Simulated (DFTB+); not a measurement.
# P4H4 (SMILES P1PPP1) at DFTB2

What is the energy change on altering one bond length of P4H4 at DFTB2? 

The calculation is run with DFTB+ 25.1.

4 further runs of the same task are left out: 4 set aside as unsound or not needed.

### 1 The molecule

P4H4 has 8 atoms, charge 0, and is taken as a singlet. SMILES: `P1PPP1`. The coordinates come from a GFN2-xTB relaxation.

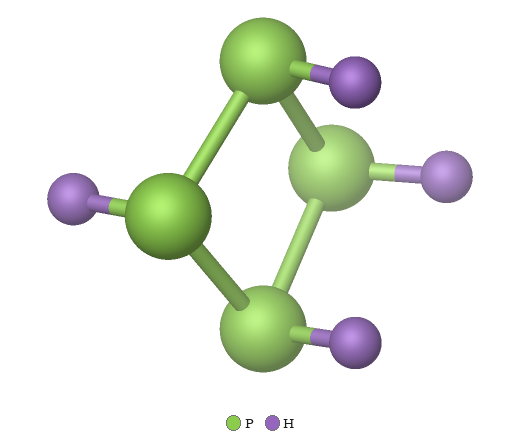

Viewed from a chosen angle; phosphorus green, hydrogen purple.

### 2 Energy and gradient at DFTB2

dftb_in.hsd

```
Geometry = GenFormat {
  8 C
  P H
     1  1     -1.439960      0.746350     -0.235900
     2  1      0.590520      1.454840      0.264160
     3  1      1.410970     -0.438030     -0.595820
     4  1     -0.663430     -1.266340     -0.706250
     5  2     -1.370500      1.189040     -1.562010
     6  2      0.455640      0.998620      1.584240
     7  2      1.776600     -1.034550      0.612100
     8  2     -0.759840     -1.649930      0.639470
}
Hamiltonian = DFTB {
  SCC = Yes
  SlaterKosterFiles = Type2FileNames {
    Prefix = "slakos/"
    Separator = ""
    Suffix = ".spl"
    LowerCaseTypeName = Yes
  }
  MaxAngularMomentum = {
    P = "d"
    H = "s"
  }
  SCCTolerance = 1e-08
  MaxSCCIterations = 300
  Filling = Fermi {
    Temperature [Kelvin] = 300
  }
  SpinPolarisation = Colinear {
    UnpairedElectrons = 0
  }
  SpinConstants = {
    ShellResolvedSpin = No
    P = -0.015
    H = -0.072
  }
}
Analysis = {
  PrintForces = Yes
}
Options = {
  WriteResultsTag = Yes
}
ParserOptions = {
  ParserVersion = 14
}
```

The run is started by

```
$ dftb+ > run.log
```

Log:

```text
|  DFTB+ development version (commit: a23bfb2)

Reading input file 'dftb_in.hsd'
Parser version: 14

--------------------------------------------------------------------------------
Reading SK-files:
./slakos/pp.spl
./slakos/ph.spl
./slakos/hh.spl
Done.

Processed input in HSD format written to 'dftb_pin.hsd'

Starting initialization...
--------------------------------------------------------------------------------
OpenMP threads:              1
Chosen random seed:          1635251348
Current stacksize:           unlimited
Mode:                        Static calculation
Self consistent charges:     Yes
SCC-tolerance:                 0.100000E-07
Max. scc iterations:                    300
Shell resolved Hubbard:      No
Spin polarisation:           Yes
Nr. of up electrons:            12.000000
Nr. of down electrons:          12.000000
Periodic boundaries:         No
Electronic solver:           Relatively robust
Mixer:                       Broyden mixer
Mixing parameter:                  0.200000
Nr. of chrg. vec. in memory:            300
Max. SCC-cycles:                        300
Electronic temperature:              0.950045E-03 H      0.258520E-01 eV
Initial charges:             Set automatically (system chrg:   0.000E+00)
Included shells:             P:  s, p, d
                             H:  s
Spin coupling constants:     P   1(s)-1(s):  -0.150000E-01
                             P   1(s)-2(p):  -0.150000E-01
                             P   1(s)-3(d):  -0.150000E-01
                             P   2(p)-1(s):  -0.150000E-01
                             P   2(p)-2(p):  -0.150000E-01
                             P   2(p)-3(d):  -0.150000E-01
                             P   3(d)-1(s):  -0.150000E-01
                             P   3(d)-2(p):  -0.150000E-01
                             P   3(d)-3(d):  -0.150000E-01
                             H   1(s)-1(s):  -0.720000E-01
Extra options:
                             Mulliken analysis
                             Force calculation
Force type                   original

--------------------------------------------------------------------------------

***  Geometry step: 0

 iSCC Total electronic   Diff electronic      SCC error
    1   -0.87587823E+01    0.00000000E+00    0.14596452E+00
    2   -0.87590422E+01   -0.87587823E+01    0.29749254E-01
    3   -0.87594071E+01   -0.25982133E-03    0.18704701E-01
    4   -0.87596403E+01   -0.36495417E-03    0.23637518E-02
    5   -0.87596416E+01   -0.23316874E-03    0.50532983E-03
    6   -0.87596417E+01   -0.13182814E-05    0.87276393E-04
    7   -0.87596417E+01   -0.84366146E-07    0.19301862E-04
    8   -0.87596417E+01   -0.30375418E-08    0.35227690E-05
    9   -0.87596417E+01   -0.17273649E-09    0.39588488E-06
   10   -0.87596417E+01   -0.78710372E-11    0.21118346E-06
   11   -0.87596417E+01   -0.24868996E-13    0.51643869E-08

Total Energy:                       -8.6821996338 H         -236.2547 eV
Extrapolated to 0K:                 -8.6821996338 H         -236.2547 eV
Total Mermin free energy:           -8.6821996338 H         -236.2547 eV
Force related energy:               -8.6821996338 H         -236.2547 eV

--------------------------------------------------------------------------------
--------------------------------------------------------------------------------
SCC                                    +       0.02 ( 86.9%)       0.02 ( 87.5%)
--------------------------------------------------------------------------------
Missing                                +       0.00 ( 13.1%)       0.00 ( 12.5%)
Total                                  =       0.02 (100.0%)       0.02 (100.0%)
--------------------------------------------------------------------------------
```

detailed.out:

```text
Fermi distribution function

Calculation with static geometry

********************************************************************************
 iSCC Total electronic   Diff electronic      SCC error
   11   -0.87596417E+01   -0.24868996E-13    0.51643869E-08
********************************************************************************

 Total charge:    -0.00000000

 Atomic gross charges (e)
 Atom           Charge
    1      -0.03203227
    2      -0.03674446
    3      -0.03293819
    4      -0.03659280
    5       0.03488138
    6       0.03267920
    7       0.03790249
    8       0.03284464

Nr. of electrons (up):     12.00000000
Atom populations (up)
 Atom       Population
    1       2.51601614
    2       2.51837223
    3       2.51646909
    4       2.51829640
    5       0.48255931
    6       0.48366040
    7       0.48104875
    8       0.48357768

l-shell populations (up)
 Atom Sh.   l       Population
    1   1   0       0.85316319
    1   2   1       1.59911900
    1   3   2       0.06373394
    2   1   0       0.85558790
[... 132 lines left out ...]
Band energy:                        -4.3480465781 H         -118.3164 eV
[... 5 lines left out ...]
Spin  down
Fermi level:                        -0.1657840206 H           -4.5112 eV
Band energy:                        -4.3480465781 H         -118.3164 eV
TS:                                  0.0000000000 H            0.0000 eV
Band free energy (E-TS):            -4.3480465781 H         -118.3164 eV
Extrapolated E(0K):                 -4.3480465781 H         -118.3164 eV
Input / Output electrons (down):     12.0000000000     12.0000000000

Energy H0:                          -8.7602528197 H         -238.3786 eV
Energy SCC:                          0.0006111347 H            0.0166 eV
Energy SPIN:                         0.0000000000 H            0.0000 eV
Total Electronic energy:            -8.7596416850 H         -238.3620 eV
Repulsive energy:                    0.0774420512 H            2.1073 eV
Total energy:                       -8.6821996338 H         -236.2547 eV
Extrapolated to 0:                  -8.6821996338 H         -236.2547 eV
Total Mermin free energy:           -8.6821996338 H         -236.2547 eV
Force related energy:               -8.6821996338 H         -236.2547 eV

Non-constrained calculation

SCC converged

Total Forces
    1     -0.025203061255      0.010804117407      0.002321362586
    2      0.011505573136      0.021214596404      0.002856202736
    3      0.016275906284     -0.002123497553     -0.015309343788
[... 4 lines of this table left out ...]
    8     -0.001559387607     -0.009316256879      0.010869897703

Maximal derivative component:        0.252031E-01 au

Dipole moment:    0.02209984   -0.06782544    0.16026538 au
Dipole moment:    0.05617219   -0.17239509    0.40735399 Debye
```

Wall time 0.08 s (1 thread of AMD EPYC 7B13 (Zen 3), shared host).

### 3 The distorted shape

dftb_in.hsd

```
# DFTB2 energy and gradient
Geometry = GenFormat {
  8 C
  P H
     1  1     -1.450377      0.679959     -0.037021
     2  1      0.580103      1.388449      0.463039
     3  1      1.400553     -0.504421     -0.396941
     4  1     -0.673847     -1.332731     -0.507371
     5  2     -1.370500      1.189040     -1.562010
     6  2      0.445223      0.932229      1.783119
     7  2      1.766183     -1.100941      0.810979
     8  2     -0.770257     -1.716321      0.838349
}
Hamiltonian = DFTB {
  SCC = Yes
  SlaterKosterFiles = Type2FileNames {
    Prefix = "slakos/"
    Separator = ""
    Suffix = ".spl"
    LowerCaseTypeName = Yes
  }
  MaxAngularMomentum = {
    P = "d"
    H = "s"
  }
  SCCTolerance = 1e-08
  MaxSCCIterations = 300
  Filling = Fermi {
    Temperature [Kelvin] = 300
  }
  SpinPolarisation = Colinear {
    UnpairedElectrons = 0
  }
  SpinConstants = {
    ShellResolvedSpin = No
    P = -0.015
    H = -0.072
  }
}
Analysis = {
  PrintForces = Yes
}
Options = {
  WriteResultsTag = Yes
}
ParserOptions = {
  ParserVersion = 14
}
```

The run is started by

```
$ dftb+ > run.log
```

Log:

```text
|  DFTB+ development version (commit: a23bfb2)

Reading input file 'dftb_in.hsd'
Parser version: 14

--------------------------------------------------------------------------------
Reading SK-files:
./slakos/pp.spl
./slakos/ph.spl
./slakos/hh.spl
Done.

Processed input in HSD format written to 'dftb_pin.hsd'

Starting initialization...
--------------------------------------------------------------------------------
OpenMP threads:              1
Chosen random seed:          1635251588
Current stacksize:           unlimited
Mode:                        Static calculation
Self consistent charges:     Yes
SCC-tolerance:                 0.100000E-07
Max. scc iterations:                    300
Shell resolved Hubbard:      No
Spin polarisation:           Yes
Nr. of up electrons:            12.000000
Nr. of down electrons:          12.000000
Periodic boundaries:         No
Electronic solver:           Relatively robust
Mixer:                       Broyden mixer
Mixing parameter:                  0.200000
Nr. of chrg. vec. in memory:            300
Max. SCC-cycles:                        300
Electronic temperature:              0.950045E-03 H      0.258520E-01 eV
[... 1 set-up line as earlier in the session ...]
Included shells:             P:  s, p, d
                             H:  s
Spin coupling constants:     P   1(s)-1(s):  -0.150000E-01
                             P   1(s)-2(p):  -0.150000E-01
                             P   1(s)-3(d):  -0.150000E-01
                             P   2(p)-1(s):  -0.150000E-01
                             P   2(p)-2(p):  -0.150000E-01
                             P   2(p)-3(d):  -0.150000E-01
                             P   3(d)-1(s):  -0.150000E-01
                             P   3(d)-2(p):  -0.150000E-01
                             P   3(d)-3(d):  -0.150000E-01
                             H   1(s)-1(s):  -0.720000E-01
Extra options:
                             Mulliken analysis
                             Force calculation
Force type                   original

--------------------------------------------------------------------------------

***  Geometry step: 0

 iSCC Total electronic   Diff electronic      SCC error
    1   -0.87430839E+01    0.00000000E+00    0.14445557E+00
    2   -0.87432015E+01   -0.87430839E+01    0.30803844E-01
    3   -0.87437108E+01   -0.11756863E-03    0.19128338E-01
    4   -0.87440084E+01   -0.50928545E-03    0.21215812E-02
    5   -0.87440097E+01   -0.29763365E-03    0.27311750E-03
    6   -0.87440097E+01   -0.12753359E-05    0.82740302E-04
    7   -0.87440097E+01   -0.40609693E-07    0.55971915E-05
    8   -0.87440097E+01   -0.31826826E-08    0.16574993E-05
    9   -0.87440097E+01   -0.26625813E-10    0.18748229E-06
   10   -0.87440097E+01   -0.43165471E-12    0.10080183E-06
   11   -0.87440097E+01   -0.35527137E-14    0.23572058E-08

Total Energy:                       -8.6748438853 H         -236.0545 eV
Extrapolated to 0K:                 -8.6748438853 H         -236.0545 eV
Total Mermin free energy:           -8.6748438853 H         -236.0545 eV
Force related energy:               -8.6748438853 H         -236.0545 eV

--------------------------------------------------------------------------------
--------------------------------------------------------------------------------
SCC                                    +       0.02 ( 87.4%)       0.03 ( 90.0%)
--------------------------------------------------------------------------------
Missing                                +       0.00 ( 12.6%)       0.00 ( 10.0%)
Total                                  =       0.02 (100.0%)       0.03 (100.0%)
--------------------------------------------------------------------------------
```

detailed.out:

```text
Fermi distribution function

Calculation with static geometry

********************************************************************************
 iSCC Total electronic   Diff electronic      SCC error
   11   -0.87440097E+01   -0.35527137E-14    0.23572058E-08
********************************************************************************

 Total charge:    -0.00000000

 Atomic gross charges (e)
 Atom           Charge
    1      -0.00306884
    2      -0.03521401
    3      -0.03044579
    4      -0.03507586
    5       0.00044456
    6       0.03288117
    7       0.03742404
    8       0.03305472

Nr. of electrons (up):     12.00000000
Atom populations (up)
 Atom       Population
    1       2.50153442
    2       2.51760701
    3       2.51522289
    4       2.51753793
    5       0.49977772
    6       0.48355941
    7       0.48128798
    8       0.48347264

l-shell populations (up)
 Atom Sh.   l       Population
    1   1   0       0.87297735
    1   2   1       1.56240166
    1   3   2       0.06615541
    2   1   0       0.85522650
[... 132 lines left out ...]
Band energy:                        -4.3489543879 H         -118.3411 eV
[... 5 lines left out ...]
Spin  down
Fermi level:                        -0.1669868757 H           -4.5439 eV
Band energy:                        -4.3489543879 H         -118.3411 eV
TS:                                  0.0000000000 H            0.0000 eV
Band free energy (E-TS):            -4.3489543879 H         -118.3411 eV
Extrapolated E(0K):                 -4.3489543879 H         -118.3411 eV
Input / Output electrons (down):     12.0000000000     12.0000000000

Energy H0:                          -8.7445461276 H         -237.9512 eV
Energy SCC:                          0.0005363853 H            0.0146 eV
Energy SPIN:                         0.0000000000 H            0.0000 eV
Total Electronic energy:            -8.7440097423 H         -237.9366 eV
Repulsive energy:                    0.0691658569 H            1.8821 eV
Total energy:                       -8.6748438853 H         -236.0545 eV
Extrapolated to 0:                  -8.6748438853 H         -236.0545 eV
Total Mermin free energy:           -8.6748438853 H         -236.0545 eV
Force related energy:               -8.6748438853 H         -236.0545 eV

Non-constrained calculation

SCC converged

Total Forces
    1     -0.023250366562      0.027198194941     -0.045997996504
    2      0.010897984943      0.021293644556      0.001582086655
    3      0.016299447880     -0.002110145935     -0.015376403056
[... 4 lines of this table left out ...]
    8     -0.001786272001     -0.008923370381      0.010977736357

Maximal derivative component:        0.459980E-01 au

Dipole moment:    0.03719983   -0.10512195    0.24507467 au
Dipole moment:    0.09455253   -0.26719338    0.62291773 Debye
```

Run time: 0.1 s. Hardware: 1 thread of AMD EPYC 7B13 (Zen 3), shared host.

### 4 Results

At DFTB2:

```
                                                         quantity        value
                                        first shape: total energy  -8.68220 Eh
                                       first shape: dipole moment       0.45 D
                                         first shape: HOMO energy     -6.07 eV
                                         first shape: LUMO energy     -2.95 eV
                                       first shape: HOMO–LUMO gap      3.12 eV
                            first shape: largest force on an atom   1.415 eV/Å
                                    distorted shape: total energy  -8.67484 Eh
                                   distorted shape: dipole moment       0.68 D
                                     distorted shape: HOMO energy     -6.10 eV
                                     distorted shape: LUMO energy     -2.99 eV
                                   distorted shape: HOMO–LUMO gap      3.11 eV
                        distorted shape: largest force on an atom   2.997 eV/Å
energy change with the P1–H5 bond stretched from 1.400 to 1.610 Å     0.200 eV
```

What this shows: With the P1–H5 bond stretched from 1.400 to 1.610 Å the energy rises by 0.20 eV (19.3 kJ/mol). The first shape isn't relaxed at this level, so the change isn't measured from a minimum. The largest force (first shape) is 1.42 eV/Å: the shape isn't a stationary point for this species at this level. The dipole (first shape) comes from point charges on the atoms alone, without atomic dipoles, so it is partial. The dipole (distorted shape) comes from point charges on the atoms alone, without atomic dipoles, so it is partial.
